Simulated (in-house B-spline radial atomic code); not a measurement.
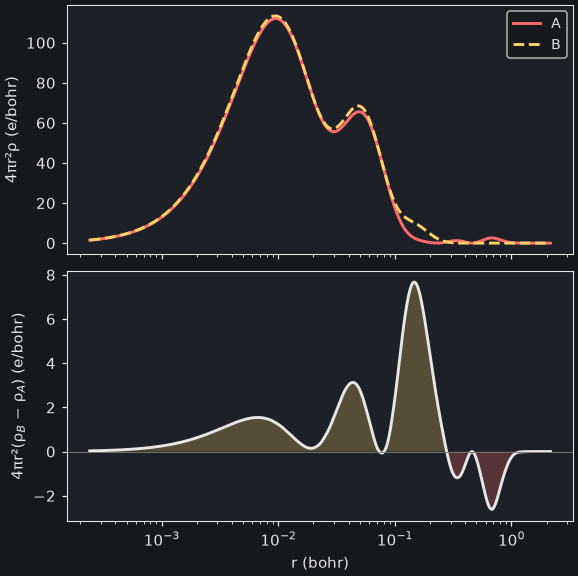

The Bi⁷⁶⁺ ion was computed in two configurations: [He] 2s2 2p2 3s1 (open shells shared over both j by 2j + 1); [He] 2s2 2p2 6f1 (open shells shared over both j by 2j + 1). Theory: Dirac-Hartree-Fock, average of configuration, Fermi nucleus, basis-set limit (computed with an in-house B-spline radial code).

The plot shows both radial densities and the radial density of run B less that of run A; on the logarithmic r axis, areas aren't charges.

> Which run is A and which is B? Where does the charge move?

A is [He] 2s2 2p2 6f1 (open shells shared over both j by 2j + 1); B is [He] 2s2 2p2 3s1 (open shells shared over both j by 2j + 1). B holds 0.89 electrons more than A where the difference is positive (most at r = 0.15 bohr) and 0.89 electrons fewer where it is negative (most at r = 0.67 bohr), with no net change. The energy of B less that of A is −7995 eV.

Timing: of two timed runs behind this, the shorter needed 0.24 s of wall time and the longer 0.4 s, on one thread (processor not recorded).
